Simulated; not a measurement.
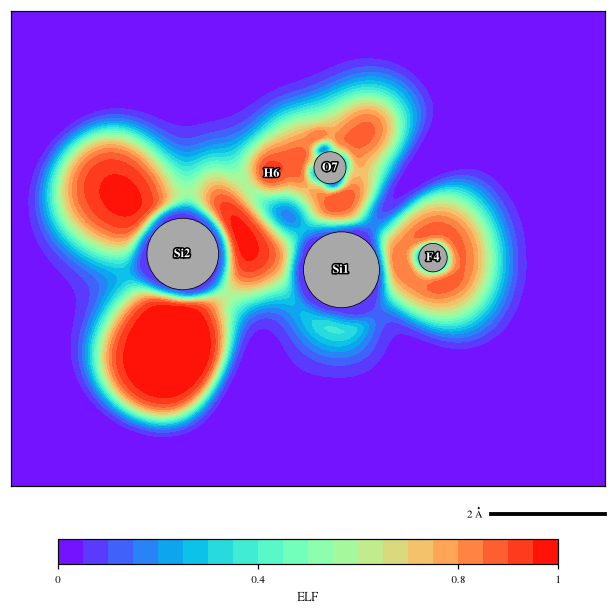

CH5F2OSi···H3Si. ELF on the plane of atoms F4, Si1 and O7. Grey discs cover the atomic cores.

A transition-state structure; geometry: PBE0-D4/def2-TZVP.

The calculation used RKS PBE0-D4/def2-TZVPP.

```yaml
atoms:
  - { symbol: Si, position_ang: [-0.9689, 0.0774, -0.4306] }
  - { symbol: Si, position_ang: [1.2260, -1.2280, 0.7253] }
  - { symbol: F, position_ang: [-1.3322, -1.2991, -1.1305] }
  - { symbol: F, position_ang: [-2.3209, 0.9170, -0.7355] }
  - { symbol: C, position_ang: [0.2883, 1.1955, -1.1991] }
  - { symbol: H, position_ang: [-0.4572, -0.3033, 1.5717] }
  - { symbol: O, position_ang: [-1.4178, 0.0591, 1.3155] }
  - { symbol: H, position_ang: [2.3797, -0.3343, 1.0703] }
  - { symbol: H, position_ang: [1.2869, -2.3671, 1.6973] }
  - { symbol: H, position_ang: [1.5747, -1.8202, -0.6028] }
  - { symbol: H, position_ang: [-0.1542, 1.7021, -2.0611] }
  - { symbol: H, position_ang: [1.1825, 0.6554, -1.5082] }
  - { symbol: H, position_ang: [0.5901, 1.9551, -0.4726] }
  - { symbol: H, position_ang: [-1.8770, 0.7905, 1.7603] }
```

Describe what can be read from this map.

Answer.
- The plane passes through Si, F, H and O nuclei.
- Si2···H6 (2.10 Å): the ELF peaks at about 0.95 between the atoms.
- Si–O (1.80 Å): the ELF peaks at about 0.90 between the atoms; a shared but strongly polarised pair.
- The ELF also peaks beside F4, away from the bonds: lone-pair regions.

The PBE0-D4/def2-TZVPP run behind this (14 atoms in its input) took 1.4 s of wall time on one NVIDIA H100 GPU, with 4 threads of AMD EPYC 7R13. Launch command: `dft run in.yaml --threads 4 --pin off --events-out ev --progress --plain --max-ram 41984MiB --backend cuda --devices 0, --max-vram 37GiB`. The host and GPU were shared with other jobs. The program was a development build.
